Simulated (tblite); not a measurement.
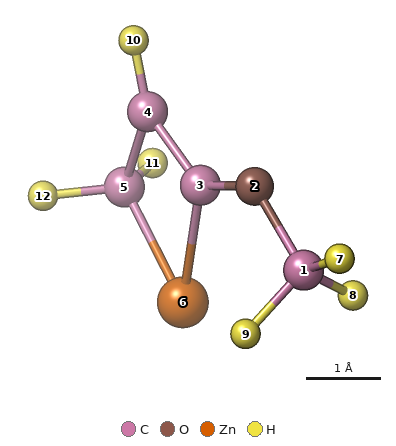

Fig. 1: The structure (ball-and-stick view, seen at a tilt; atoms are numbered from 1 in the order of the input). Sticks mark near contacts.

Single-point calculation of C4H6OZn

- system: C4H6OZn
- method: GFN2-xTB, R-SCC, ddCPCM solvent (tblite 0.8.0)

The geometry: force field.

### Input (xtb_job.py)
```python
import json
import numpy as np
from tblite.interface import Calculator
from tblite.interface import symbols_to_numbers

symbols = list(map(str, np.loadtxt("molecule.xyz", skiprows=2, usecols=0, dtype=str, ndmin=1)))
numbers = np.array(symbols_to_numbers(symbols))
positions = np.loadtxt("molecule.xyz", skiprows=2, usecols=(1, 2, 3), ndmin=2) / 0.52917721

calculator = Calculator("GFN2-xTB", numbers, positions, charge=0, uhf=0)
calculator.add("ddX-solvation", 4, "cpcm")
res = calculator.singlepoint()

print(f"total energy: {res.get('energy') * 2625.4996:.8f} kJ/mol")
eps = np.atleast_2d(res.get("orbital-energies")) * 27.211386
occ = np.atleast_2d(res.get("orbital-occupations"))
filled = occ.sum(axis=0) if eps.shape[0] == 1 else occ[0]
homo = np.nonzero(filled > 0.5)[0].max()
print(f"HOMO {eps[0, homo]:.4f} eV")
if homo + 1 < eps.shape[1]:
    print(f"LUMO {eps[0, homo + 1]:.4f} eV, gap {eps[0, homo + 1] - eps[0, homo]:.4f} eV")
mu = res.get("dipole") * 2.541746
print(f"Dipole moment: {np.linalg.norm(mu):.4f} D, components " + " ".join(f"{c:.4f}" for c in mu))
q = res.get("charges")
print("Charges:", " ".join(f"{s}{i + 1}={c:+.4f}" for i, (s, c) in enumerate(zip(symbols, q))))
out = {k: np.asarray(res.get(k)).tolist() for k in ("energy", "gradient", "charges", "dipole", "orbital-energies", "orbital-occupations")}
out.update(symbols=symbols, positions=(positions * 0.529177210903).tolist())
json.dump(out, open("results.json", "w"))
```

### File molecule.xyz
```
12
start geometry
C     -0.031400    -0.772700     2.143300
O      0.793100    -0.582900     1.024800
C      0.310600    -0.040100    -0.187500
C      0.966400     0.230100    -1.355100
C     -0.407000     0.736200    -1.869300
Zn    -1.564700     0.579400    -0.438400
H      0.503300    -1.170500     2.985700
H     -0.884400    -1.381400     1.854300
H     -0.471300     0.281000     2.480200
H      1.882400     0.101900    -1.752100
H     -0.747600     0.150500    -2.711100
H     -0.272600     1.813400    -2.140800
```

Machine: 1 thread of Intel Xeon @ 2.50GHz (Skylake/Cascade Lake), 16 GiB of memory available, shared host.

Run as:
```bash
python xtb_job.py
```

### Output
```
------------------------------------------------------------
  cycle        total energy    energy error   density error
------------------------------------------------------------
      1     -15.34292544124  -1.5530334E+01   2.6704917E-01
      2     -15.60036109478  -2.5743565E-01   3.7607499E-01
      3     -15.78890228627  -1.8854119E-01   2.0946134E-01
      4     -15.74112063452   4.7781652E-02   1.9192310E-01
      5     -15.93394349881  -1.9282286E-01   1.3664759E-01
      6     -15.96573825601  -3.1794757E-02   1.0532468E-01
      7     -15.99077684987  -2.5038594E-02   6.0923862E-02
      8     -15.98693391775   3.8429321E-03   4.9734522E-02
      9     -15.98979021316  -2.8562954E-03   3.9258059E-02
     10     -15.99624928434  -6.4590712E-03   1.4654634E-02
     11     -15.99745468343  -1.2053991E-03   9.2881880E-03
     12     -15.99771005841  -2.5537498E-04   6.1962101E-03
     13     -15.99785732295  -1.4726455E-04   3.0906860E-03
     14     -15.99778375427   7.3568686E-05   4.0256421E-03
     15     -15.99787961849  -9.5864221E-05   1.1704579E-03
     16     -15.99788636243  -6.7439440E-06   6.8572980E-04
     17     -15.99788892333  -2.5608945E-06   3.0276266E-04
     18     -15.99788950613  -5.8280909E-07   8.0239230E-05
     19     -15.99788953906  -3.2925559E-08   2.9559102E-05
     20     -15.99788954385  -4.7910014E-09   3.9994299E-06
------------------------------------------------------------

 total:                                   0.821 sec
total energy: -42002.45259823 kJ/mol
HOMO -7.9292 eV
LUMO -7.7625 eV, gap 0.1667 eV
Dipole moment: 3.4429 D, components -3.3473 0.5714 0.5681
Charges: C1=+0.0456 O2=-0.3330 C3=-0.0235 C4=-0.0944 C5=-0.1574 Zn6=+0.2998 H7=+0.0694 H8=+0.0551 H9=+0.0256 H10=+0.0666 H11=+0.0284 H12=+0.0178
```

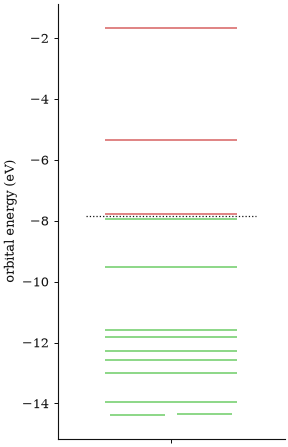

Fig. 2: Orbital energies near the frontier; the dotted line parts filled from empty levels, and levels within 0.02 eV of each other stand side by side. Highest filled −7.93 eV, lowest empty −7.76 eV, 0.17 eV apart.

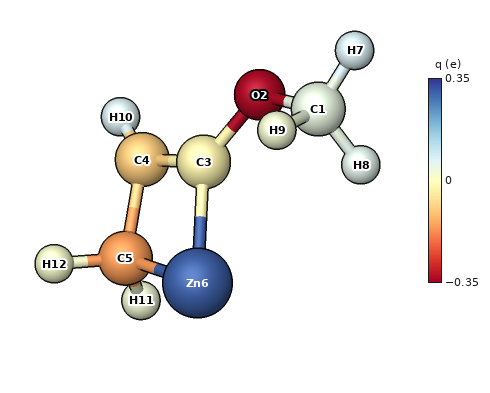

Fig. 3: Mulliken charges, as the colour of each atom (ball-and-stick view, seen at a tilt; atoms are numbered from 1 in the order of the input). By element: C −0.16 to +0.05, O −0.33, Zn +0.30 and H +0.02 to +0.07 e.

### Results in brief

```json
{"quantity": "outcome", "value": "converged"}
{"quantity": "total energy", "value": "−15.997890 hartree"}
{"quantity": "basis functions", "value": "30"}
{"quantity": "largest force", "value": "8.877 eV/Å"}
{"quantity": "HOMO", "value": "−7.93 eV"}
{"quantity": "LUMO", "value": "−7.76 eV"}
{"quantity": "dipole moment", "value": "3.44 D"}
{"quantity": "wall time", "value": "1 s"}
{"quantity": "peak memory", "value": "0.068 GiB"}
```

Settings chosen away from the usual ones: epsilon.
